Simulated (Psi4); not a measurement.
# Interaction calculation, with input and output: C4H6Al2 (part 1 of 3)

System: C4H6Al2, SMILES C#[C][AlH2].C#[C][AlH2].
Method: MP2/6-31+G*, RHF (Psi4 1.11).

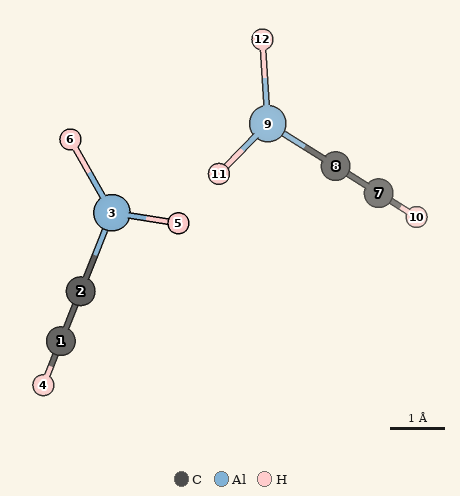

The input geometry (ball-and-stick view, seen at a tilt; atoms are numbered from 1 in the order of the input). Sticks mark near contacts. Bond lengths as drawn: Al–C 1.91 Å, Al–H 1.58 Å, C–C 1.21 Å and C–H 1.07 Å.

**Input file (job.dat)**
```
memory 1.6 GB

molecule dimer {
  0 1
  C     -0.799830    -1.626930    -0.290400
  C     -0.273130    -0.553530    -0.098500
  Al     0.557770     1.134870     0.202700
  H     -1.264030    -2.572430    -0.459700
  H      1.349670     1.815370    -0.982800
  H      0.429570     1.802670     1.628700
  --
  0 1
  C     -4.199660     3.588080    -3.443190
  C     -3.400770     3.666080    -2.536490
  Al    -2.144070     3.786680    -1.108910
  H     -4.903220     3.519370    -4.242190
  H     -1.063990     2.645180    -0.947650
  H     -2.220600     5.024350    -0.130040
  symmetry c1
  no_reorient
  no_com
}

set reference rhf
set freeze_core true

energy('mp2/6-31+G*', bsse_type=['cp', 'nocp'])
print_variables()
```

Machine: 1 thread of AMD EPYC (Zen 5), 24 GiB of memory available, shared host.

Command:
```bash
psi4 -n 1 job.dat job.out
```

**The program's output**
```
Psi4 1.11 release

  //>>>>>>>>>>>>>>>>>>>>>>>>>>>>>>>>>>>//
  //   ManyBody Setup: N-Body Levels 2 //
  //<<<<<<<<<<<<<<<<<<<<<<<<<<<<<<<<<<<//

    Model chemistry "(auto)" (§A):          5
        Number of 1-body computations:      4 (nocp: 2, cp: 2, vmfc_compute: 0)
        Number of 2-body computations:      1 (nocp: 1, cp: 1, vmfc_compute: 0)

    -----------------------------------------------------------------------
                               Psi4 1.11 release

    h
    h
    h

    -----------------------------------------------------------------------

    Memory:     1.5 GiB
    Threads:    1
                ecpint, einsums, f̶o̶r̶t̶e̶, gauxc, gcp, g̶d̶m̶a̶, geometric, g̶p̶u̶_̶d̶f̶c̶c̶,
                i̶n̶t̶e̶g̶r̶a̶t̶o̶r̶x̶x̶, i̶p̶i̶, libefp, m̶d̶i̶, m̶p̶2̶d̶, m̶r̶c̶c̶, ooo,
                o̶p̶e̶n̶f̶e̶r̶m̶i̶o̶n̶p̶s̶i̶4̶, pcmsolver, p̶s̶i̶4̶f̶o̶c̶k̶c̶i̶, p̶s̶i̶x̶a̶s̶,
                p̶y̶e̶i̶n̶s̶u̶m̶s̶, r̶e̶s̶p̶, s̶i̶m̶i̶n̶t̶, s̶n̶s̶m̶p̶2̶,
                v̶2̶r̶d̶m̶_̶c̶a̶s̶s̶c̶f̶

    SCF Algorithm Type (re)set to DF.

   => Loading Basis Set <=

    Name: 6-31+G*
    Role: ORBITAL
    Keyword: BASIS

         ---------------------------------------------------------
                                   SCF
                              RHF Reference
                        1 Threads,   1525 MiB Core
         ---------------------------------------------------------

  ==> Geometry <==

    Molecular point group: c1
    Full point group: C1

    Geometry (in Bohr), charge = 0, multiplicity = 1:

       Center              X                  Y                   Z               Mass
    ------------   -----------------  -----------------  -----------------  -----------------
         C           -1.511459646925    -3.074452125291    -0.548776466833    12.000000000000
         C           -0.516140896646    -1.046020102225    -0.186138023358    12.000000000000
         AL           1.054032540997     2.144593487998     0.383047485630    26.981538530000
         H           -2.388670514362    -4.861188176911    -0.868707099873     1.007825032230
         H            2.550506659747     3.430552116372    -1.857222836100     1.007825032230
         H            0.811769651713     3.406552594579     3.077796940533     1.007825032230

  Running in c1 symmetry.

  Rotational constants: A =      4.36348  B =      0.15860  C =      0.15304 [cm^-1]
  Rotational constants: A = 130813.76880  B =   4754.84358  C =   4588.07595 [MHz]
  Nuclear repulsion =   69.410462182866851

  Charge       = 0
  Multiplicity = 1
  Electrons    = 28
  Nalpha       = 14
  Nbeta        = 14

  ==> Algorithm <==

  SCF Algorithm Type is DF.
  DIIS enabled.
  MOM disabled.
  Fractional occupation disabled.
  Guess Type is SAD.
  Energy threshold   = 1.00e-08
  Density threshold  = 1.00e-08
  Integral threshold = 1.00e-12

  ==> Primary Basis <==

  Basis Set: 6-31+G*
    Blend: 6-31+G*
    Number of shells: 32
    Number of basis functions: 67
    Number of Cartesian functions: 67
    Spherical Harmonics?: false
    Max angular momentum: 2

   => Loading Basis Set <=

    Name: (6-31+G* AUX)
    Role: JKFIT
    Keyword: DF_BASIS_SCF

  ==> Integral Setup <==

  DFHelper Memory: AOs need 0.017 GiB; user supplied 1.118 GiB.
  SCF_SUBTYPE=INCORE selected. In-core MEM_DF algorithm will be used.
  Using in-core AOs.

  ==> MemDFJK: Density-Fitted J/K Matrices <==

    J tasked:                   Yes
    K tasked:                   Yes
    wK tasked:                   No
    Memory [MiB]:              1144
    Algorithm:                 Core
    Schwarz Cutoff:           1E-12
    Mask sparsity (%):       0.3119
    Fitting Condition:        1E-10

   => Auxiliary Basis Set <=

  Basis Set: (6-31+G* AUX)
    Blend: HEAVY-AUG-CC-PVDZ-JKFIT
    Number of shells: 123
    Number of basis functions: 427
    Number of Cartesian functions: 427
    Spherical Harmonics?: false
    Max angular momentum: 3

  Minimum eigenvalue in the overlap matrix is 1.0079441212E-05.
  Reciprocal condition number of the overlap matrix is 1.2772357406E-06.
    Using symmetric orthogonalization.

  ==> Pre-Iterations <==

  SCF Guess: Superposition of Atomic Densities via on-the-fly atomic UHF (no occupation information).

   -------------------------
    Irrep   Nso     Nmo
   -------------------------
     A         67      67
   -------------------------
    Total      67      67
   -------------------------

  ==> Iterations <==

                           Total Energy        Delta E     RMS |[F,P]|

   @DF-RHF iter SAD:  -318.04377910517809   -3.18044e+02   0.00000e+00
   @DF-RHF iter   1:  -319.25008167797114   -1.20630e+00   5.30155e-03 DIIS/ADIIS
   @DF-RHF iter   2:  -319.30560961685745   -5.55279e-02   2.75753e-03 DIIS/ADIIS
   @DF-RHF iter   3:  -319.32334142497189   -1.77318e-02   5.65738e-04 DIIS/ADIIS
   @DF-RHF iter   4:  -319.32414901146348   -8.07586e-04   1.70102e-04 DIIS/ADIIS
   @DF-RHF iter   5:  -319.32425021147816   -1.01200e-04   1.88142e-05 DIIS
   @DF-RHF iter   6:  -319.32425351197867   -3.30050e-06   6.08397e-06 DIIS
   @DF-RHF iter   7:  -319.32425403054981   -5.18571e-07   2.98965e-06 DIIS
   @DF-RHF iter   8:  -319.32425421781812   -1.87268e-07   9.40921e-07 DIIS
   @DF-RHF iter   9:  -319.32425423321456   -1.53964e-08   1.63722e-07 DIIS
   @DF-RHF iter  10:  -319.32425423348440   -2.69836e-10   1.74126e-08 DIIS
   @DF-RHF iter  11:  -319.32425423348639   -1.98952e-12   2.25659e-09 DIIS
  Energy and wave function converged.

  ==> Post-Iterations <==

    Orbital Energies [Eh]
    ---------------------

    Doubly Occupied:

       1A    -58.480065     2A    -11.249457     3A    -11.216797
       4A     -4.903083     5A     -3.218662     6A     -3.215716
       7A     -3.215001     8A     -1.018271     9A     -0.739261
      10A     -0.613854    11A     -0.490076    12A     -0.444981
      13A     -0.402237    14A     -0.393862

    Virtual:

      15A      0.025110    16A      0.052079    17A      0.071673
      18A      0.084414    19A      0.086673    20A      0.091176
      21A      0.116272    22A      0.143924    23A      0.161161
      24A      0.169914    25A      0.179187    26A      0.192200
      27A      0.204634    28A      0.246525    29A      0.246739
      30A      0.271019    31A      0.278546    32A      0.332445
      33A      0.367572    34A      0.444512    35A      0.463469
      36A      0.509664    37A      0.525549    38A      0.639465
      39A      0.724315    40A      0.765719    41A      0.795323
      42A      0.827271    43A      0.908028    44A      0.908799
      45A      0.936543    46A      1.052763    47A      1.055312
      48A      1.104724    49A      1.181443    50A      1.298913
      51A      1.361259    52A      1.438251    53A      1.616292
      54A      1.818964    55A      1.820195    56A      1.832410
      57A      1.854248    58A      1.864186    59A      2.245980
      60A      2.247111    61A      2.433072    62A      2.825277
      63A      2.854901    64A      2.863481    65A      3.561844
      66A      4.673742    67A      4.769292

    Final Occupation by Irrep:
              A
    DOCC [    14 ]
    NA   [    14 ]
    NB   [    14 ]

  @DF-RHF Final Energy:  -319.32425423348639

   => Energetics <=

    Nuclear Repulsion Energy =             69.4104621828668513
    One-Electron Energy =                -578.2667874101839516
    Two-Electron Energy =                 189.5320709938306436
    Total Energy =                       -319.3242542334864424

Computation Completed

Properties will be evaluated at   0.000000,   0.000000,   0.000000 [a0]

Properties computed using the SCF density matrix

 Multipole Moments:

 ------------------------------------------------------------------------------------
     Multipole            Electronic (a.u.)      Nuclear  (a.u.)        Total (a.u.)
 ------------------------------------------------------------------------------------

 L = 1.  Multiply by 2.5417464519 to convert [e a0] to [Debye]
 Dipole X            :         -2.6020154            2.5104256           -0.0915899
 Dipole Y            :         -5.3200885            5.1327985           -0.1872900
 Dipole Z            :         -0.9557932            0.9219974           -0.0337958
 Magnitude           :                                                    0.2112070

 ------------------------------------------------------------------------------------

	total time  =          1 seconds =       0.02 minutes

  //>>>>>>>>>>>>>>>>>>>>>>>>>>>>>>>>>>>//
  //               DFMP2               //
  //<<<<<<<<<<<<<<<<<<<<<<<<<<<<<<<<<<<//

   => Loading Basis Set <=

    Name: (6-31+G* AUX)
    Role: RIFIT
    Keyword: DF_BASIS_MP2

	 --------------------------------------------------------
	                          DF-MP2
	      2nd-Order Density-Fitted Moller-Plesset Theory
	              RMP2 Wavefunction,   1 Threads

	 --------------------------------------------------------

   => Auxiliary Basis Set <=

  Basis Set: (6-31+G* AUX)
    Blend: HEAVY-AUG-CC-PVDZ-RI
    Number of shells: 90
    Number of basis functions: 278
    Number of Cartesian functions: 327
    Spherical Harmonics?: true
    Max angular momentum: 3

	 --------------------------------------------------------
	                 NBF =    67, NAUX =   278
	 --------------------------------------------------------
	   CLASS    FOCC     OCC    AOCC    AVIR     VIR    FVIR
	   PAIRS       7      14       7      53      53       0
	 --------------------------------------------------------

	-----------------------------------------------------------
	 ==================> DF-MP2 Energies <====================
	-----------------------------------------------------------
	 Reference Energy          =    -319.3242542334863856 [Eh]
	 Singles Energy            =      -0.0000000000000000 [Eh]
	 Same-Spin Energy          =      -0.0686591245186893 [Eh]
	 Opposite-Spin Energy      =      -0.2277584420664971 [Eh]
	 Correlation Energy        =      -0.2964175665851864 [Eh]
	 Total Energy              =    -319.6206718000715910 [Eh]
	-----------------------------------------------------------
	 ================> DF-SCS-MP2 Energies <==================
	-----------------------------------------------------------
	 SCS Same-Spin Scale       =       0.3333333333333333 [-]
	 SCS Opposite-Spin Scale   =       1.2000000000000000 [-]
	 SCS Same-Spin Energy      =      -0.0228863748395631 [Eh]
	 SCS Opposite-Spin Energy  =      -0.2733101304797965 [Eh]
	 SCS Correlation Energy    =      -0.2961965053193596 [Eh]
	 SCS Total Energy          =    -319.6204507388057436 [Eh]
	-----------------------------------------------------------

	total time  =          0 seconds =       0.00 minutes

    Psi4 run time: 0:00:00.53

    -----------------------------------------------------------------------
                               Psi4 1.11 release

    h
    h
    h

    -----------------------------------------------------------------------

    Memory:     1.5 GiB
    Threads:    1
                ecpint, einsums, f̶o̶r̶t̶e̶, gauxc, gcp, g̶d̶m̶a̶, geometric, g̶p̶u̶_̶d̶f̶c̶c̶,
                i̶n̶t̶e̶g̶r̶a̶t̶o̶r̶x̶x̶, i̶p̶i̶, libefp, m̶d̶i̶, m̶p̶2̶d̶, m̶r̶c̶c̶, ooo,
                o̶p̶e̶n̶f̶e̶r̶m̶i̶o̶n̶p̶s̶i̶4̶, pcmsolver, p̶s̶i̶4̶f̶o̶c̶k̶c̶i̶, p̶s̶i̶x̶a̶s̶,
                p̶y̶e̶i̶n̶s̶u̶m̶s̶, r̶e̶s̶p̶, s̶i̶m̶i̶n̶t̶, s̶n̶s̶m̶p̶2̶,
                v̶2̶r̶d̶m̶_̶c̶a̶s̶s̶c̶f̶

    SCF Algorithm Type (re)set to DF.

  ==> Geometry <==

    Molecular point group: c1
    Full point group: C1

    Geometry (in Bohr), charge = 0, multiplicity = 1:

       Center              X                  Y                   Z               Mass
    ------------   -----------------  -----------------  -----------------  -----------------
         C           -7.936207220040     6.780488516233    -6.506686097915    12.000000000000
         C           -6.426523915673     6.927887154018    -4.793271419963    12.000000000000
         AL          -4.051705093810     7.155788124749    -2.095536197781    26.981538530000
         H           -9.265742932867     6.650645434152    -8.016577272156     1.007825032230
         H           -2.010649700226     4.998665752538    -1.790798962790     1.007825032230
         H           -4.196325834192     9.494645458444    -0.245739985355     1.007825032230

  Running in c1 symmetry.

  Rotational constants: A =      0.25921  B =      0.01155  C =      0.01106 [cm^-1]
  Rotational constants: A =   7770.91545  B =    346.27454  C =    331.65897 [MHz]
  Nuclear repulsion =   69.410481046751983

  Charge       = 0
  Multiplicity = 1
  Electrons    = 28
  Nalpha       = 14
  Nbeta        = 14

  ==> MemDFJK: Density-Fitted J/K Matrices <==
```

Run time: the Psi4 run behind this (12 atoms in its input) needed 8.4 s of wall time on one thread of AMD EPYC 9B45 (Zen 5). The machine was shared with other jobs, which can slow a run.
